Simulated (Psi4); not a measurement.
**Single-point calculation of SiNH₃F (charge −1) (part 1 of 2)**

The run: single-point calculation of SiNH₃F, charge −1. Method and program: SCS-DLPNO-MP2/6-311++G(2d,2p), RHF, DKH2 (Psi4 1.11).

The geometry comes from this level: GFN2-xTB.

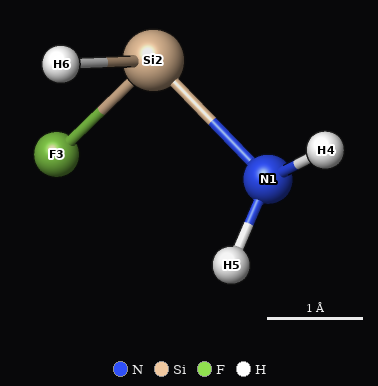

Fig. 1: The input geometry (ball-and-stick view, seen at a tilt; atoms are numbered from 1 in the order of the input). Bond lengths as drawn: F–Si 1.72 Å, H–N 1.01 to 1.02 Å, H–Si 1.56 Å and N–Si 1.79 Å.

**Results in brief**

| quantity | value |
| --- | --- |
| outcome | converged |
| total energy | −445.873755 hartree |
| SCF energy | −445.332631 hartree |
| MP2 energy | −445.882970 hartree |
| correlation energy | −0.541124 hartree |
| basis functions | 119 |
| HOMO of the SCF reference | −1.88 eV |
| LUMO of the SCF reference | 4.50 eV |
| hardware | 1 thread of Intel Xeon (Granite Rapids), 16 GiB of memory available, shared host |
| wall time | 2.9 s |
| peak memory | 0.29 GiB |

**Input file (fh3nsi.py)**
```python
import psi4

psi4.set_memory(1600000000)
psi4.set_num_threads(1)
psi4.set_output_file('output.dat', False)

with open('fh3nsi.xyz') as f:
    atoms = ''.join(f.readlines()[2:])
geom = psi4.geometry('-1 1\n' + atoms + 'symmetry c1')

psi4.set_options({
    'basis': '6-311++G(2d,2p)',
    'reference': 'rhf',
    'scf_type': 'df',
    'freeze_core': True,
    'pno_convergence': 'tight',
    'relativistic': 'dkh',
    'dkh_order': 2,
})

energy_value = psi4.energy("scs-dlpno-mp2")
print('E =', round(energy_value, 9))
```

**File fh3nsi.xyz**
```
6
FH3NSi
N     -0.706270     0.064100    -0.656360
Si    -0.018400    -0.572650     0.864030
F      1.343770    -1.362790     0.175370
H     -1.421390     0.759670    -0.473570
H     -0.032070     0.487510    -1.296370
H      0.834370     0.624160     1.386900
```

Run as:
```bash
python fh3nsi.py
```

**What the program printed**
```
Psi4 1.11 release

Relativistic analytic gradients are not implemented yet, re-routing to finite differences.

   => Loading Basis Set <=

    Name: 6-311++G(2D,2P)
    Role: ORBITAL
    Keyword: BASIS

         ---------------------------------------------------------
                                   SCF
                              RHF Reference
                        1 Threads,   1525 MiB Core
         ---------------------------------------------------------

  ==> Geometry <==

    Molecular point group: c1
    Full point group: C1

    Geometry (in Angstrom), charge = -1, multiplicity = 1:

       Center              X                  Y                   Z               Mass
    ------------   -----------------  -----------------  -----------------  -----------------
         N           -0.932838712757     0.675460810358    -0.936469883945    14.003074004430
         SI          -0.244968712757     0.038710810358     0.583920116055    27.976926534650
         F            1.117201287243    -0.751429189642    -0.104739883945    18.998403162730
         H           -1.647958712757     1.371030810358    -0.753679883945     1.007825032230
         H           -0.258638712757     1.098870810358    -1.576479883945     1.007825032230
         H            0.607801287243     1.235520810358     1.106790116055     1.007825032230

  Running in c1 symmetry.

  Rotational constants: A =      0.65943  B =      0.25543  C =      0.19547 [cm^-1]
  Rotational constants: A =  19769.29810  B =   7657.71799  C =   5859.96680 [MHz]
  Nuclear repulsion =  105.937450292562033

  Charge       = -1
  Multiplicity = 1
  Electrons    = 34
  Nalpha       = 17
  Nbeta        = 17

  ==> Algorithm <==

  SCF Algorithm Type is DF.
  DIIS enabled.
  MOM disabled.
  Fractional occupation disabled.
  Guess Type is SAD.
  Energy threshold   = 1.00e-08
  Density threshold  = 1.00e-08
  Integral threshold = 1.00e-12

  ==> Primary Basis <==

  Basis Set: 6-311++G(2D,2P)
    Blend: 6-311++G(2D,2P)
    Number of shells: 55
    Number of basis functions: 119
    Number of Cartesian functions: 125
    Spherical Harmonics?: true
    Max angular momentum: 2

   => Loading Basis Set <=

    Name: (6-311++G(2D,2P) AUX)
    Role: JKFIT
    Keyword: DF_BASIS_SCF

   => Loading Basis Set <=

    Name: (6-311++G(2D,2P) AUX)
    Role: DECON
    Keyword: BASIS_RELATIVISTIC

  ==> Integral Setup <==

  DFHelper Memory: AOs need 0.056 GiB; user supplied 1.118 GiB.
  SCF_SUBTYPE=INCORE selected. In-core MEM_DF algorithm will be used.
  Using in-core AOs.

  ==> MemDFJK: Density-Fitted J/K Matrices <==

    J tasked:                   Yes
    K tasked:                   Yes
    wK tasked:                   No
    Memory [MiB]:              1144
    Algorithm:                 Core
    Schwarz Cutoff:           1E-12
    Mask sparsity (%):       1.7654
    Fitting Condition:        1E-10

   => Auxiliary Basis Set <=

  Basis Set: (6-311++G(2D,2P) AUX)
    Blend: AUG-CC-PVTZ-JKFIT
    Number of shells: 144
    Number of basis functions: 492
    Number of Cartesian functions: 607
    Spherical Harmonics?: true
    Max angular momentum: 4

    Computing 2-order Douglas-Kroll-Hess integrals.
    Adding Douglas-Kroll-Hess corrections to the potential integrals.
  Minimum eigenvalue in the overlap matrix is 1.1712630885E-03.
  Reciprocal condition number of the overlap matrix is 1.3066064063E-04.
    Using symmetric orthogonalization.

  ==> Pre-Iterations <==

  SCF Guess: Superposition of Atomic Densities via on-the-fly atomic UHF (no occupation information).

   -------------------------
    Irrep   Nso     Nmo
   -------------------------
     A        119     119
   -------------------------
    Total     119     119
   -------------------------

  ==> Iterations <==

                           Total Energy        Delta E     RMS |[F,P]|

   @DF-RHF iter SAD:  -444.25044345340973   -4.44250e+02   0.00000e+00
   @DF-RHF iter   1:  -445.15157786487288   -9.01134e-01   5.36764e-03 ADIIS/DIIS
   @DF-RHF iter   2:  -445.26822412899327   -1.16646e-01   3.48868e-03 ADIIS/DIIS
   @DF-RHF iter   3:  -445.33117787693226   -6.29537e-02   3.30064e-04 ADIIS/DIIS
   @DF-RHF iter   4:  -445.33247152189097   -1.29364e-03   9.93027e-05 DIIS
   @DF-RHF iter   5:  -445.33261476621010   -1.43244e-04   2.38571e-05 DIIS
   @DF-RHF iter   6:  -445.33262868685978   -1.39206e-05   9.69476e-06 DIIS
   @DF-RHF iter   7:  -445.33263038486706   -1.69801e-06   3.95591e-06 DIIS
   @DF-RHF iter   8:  -445.33263093971863   -5.54852e-07   1.13108e-06 DIIS
   @DF-RHF iter   9:  -445.33263100472357   -6.50049e-08   2.45988e-07 DIIS
   @DF-RHF iter  10:  -445.33263100788531   -3.16174e-09   6.48188e-08 DIIS
   @DF-RHF iter  11:  -445.33263100810291   -2.17597e-10   2.12546e-08 DIIS
   @DF-RHF iter  12:  -445.33263100812337   -2.04636e-11   5.43152e-09 DIIS
  Energy and wave function converged.

  ==> Post-Iterations <==

    Orbital Energies [Eh]
    ---------------------

    Doubly Occupied:

       1A    -68.703160     2A    -26.059837     3A    -15.351780
       4A     -5.937278     5A     -4.016584     6A     -4.015841
       7A     -4.014689     8A     -1.327326     9A     -0.938466
      10A     -0.511849    11A     -0.457316    12A     -0.419286
      13A     -0.414611    14A     -0.377132    15A     -0.300772
      16A     -0.213110    17A     -0.069004

    Virtual:

      18A      0.165322    19A      0.190137    20A      0.206652
      21A      0.215039    22A      0.225878    23A      0.230030
      24A      0.265319    25A      0.342380    26A      0.355231
      27A      0.377191    28A      0.390298    29A      0.417517
      30A      0.443241    31A      0.454481    32A      0.459971
      33A      0.487678    34A      0.538194    35A      0.564405
      36A      0.575280    37A      0.591594    38A      0.642224
      39A      0.672878    40A      0.702575    41A      0.735534
      42A      0.761441    43A      0.769224    44A      0.824277
      45A      0.901799    46A      0.919419    47A      0.946771
      48A      1.022982    49A      1.043478    50A      1.050046
      51A      1.092988    52A      1.152396    53A      1.173741
      54A      1.243573    55A      1.293497    56A      1.309439
      57A      1.346400    58A      1.370732    59A      1.516356
      60A      1.622196    61A      1.698900    62A      1.703428
      63A      1.751606    64A      1.760497    65A      1.804620
      66A      1.851544    67A      1.877210    68A      1.896744
      69A      1.916106    70A      1.958269    71A      1.993347
      72A      2.157786    73A      2.210355    74A      2.223882
      75A      2.273584    76A      2.298501    77A      2.311304
      78A      2.501387    79A      2.519266    80A      2.582239
      81A      2.621563    82A      2.735801    83A      2.839156
      84A      3.215177    85A      3.245515    86A      3.331347
      87A      3.400084    88A      4.257049    89A      4.266667
      90A      4.335365    91A      4.365017    92A      4.410429
      93A      4.455399    94A      4.471441    95A      4.507385
      96A      4.688326    97A      4.843173    98A      5.135428
      99A      5.552140   100A      5.704132   101A      5.721952
     102A      5.790135   103A      6.147878   104A      6.507598
     105A      6.531812   106A      7.186906   107A      7.220193
     108A      7.305424   109A      9.952293   110A      9.963878
     111A     10.055965   112A     10.111733   113A     10.241763
     114A     12.394993   115A     12.527547   116A     12.572384
     117A     36.790417   118A     67.701319   119A    138.120392

    Final Occupation by Irrep:
              A
    DOCC [    17 ]
    NA   [    17 ]
    NB   [    17 ]

  @DF-RHF Final Energy:  -445.33263100812337

   => Energetics <=

    Nuclear Repulsion Energy =            105.9374502925620334
    One-Electron Energy =                -836.2840836663471009
    Two-Electron Energy =                 285.0140023656616677
    Total Energy =                       -445.3326310081233714

Computation Completed

Properties will be evaluated at   0.000000,   0.000000,   0.000000 [a0]

Properties computed using the SCF density matrix

 Multipole Moments:

 ------------------------------------------------------------------------------------
     Multipole            Electronic (a.u.)      Nuclear  (a.u.)        Total (a.u.)
 ------------------------------------------------------------------------------------

 L = 1.  Multiply by 2.5417464519 to convert [e a0] to [Debye]
 Dipole X            :          2.4698141           -2.2741295            0.1956846
 Dipole Y            :         -3.4378460            4.1814664            0.7436204
 Dipole Z            :          0.0313659           -1.0326147           -1.0012489
 Magnitude           :                                                    1.2624433

 ------------------------------------------------------------------------------------

	total time  =          1 seconds =       0.02 minutes

  //>>>>>>>>>>>>>>>>>>>>>>>>>>>>>>>>>>>//
  //             DLPNO-MP2             //
  //<<<<<<<<<<<<<<<<<<<<<<<<<<<<<<<<<<<//

   => Loading Basis Set <=

    Name: (6-311++G(2D,2P) AUX)
    Role: RIFIT
    Keyword: DF_BASIS_MP2

   --------------------------------------------
                     DLPNO-MP2
   --------------------------------------------

  DLPNO convergence set to TIGHT.

  Detailed DLPNO thresholds and cutoffs:
    T_CUT_DO     = 5.000e-03
    T_CUT_PNO    = 1.000e-09
    T_CUT_DO_IJ  = 1.000e-05
    T_CUT_PRE    = 1.000e-06
    T_CUT_DO_PRE = 3.000e-02
    T_CUT_MKN    = 1.000e-03
    T_CUT_CLMO   = 1.000e-04
    T_CUT_CPAO   = 1.000e-04
    S_CUT        = 1.000e-08
    F_CUT        = 1.000e-05

  ==> Boys Localizer <==

    Convergence =   1.000E-12
    Maxiter     =        1000
```
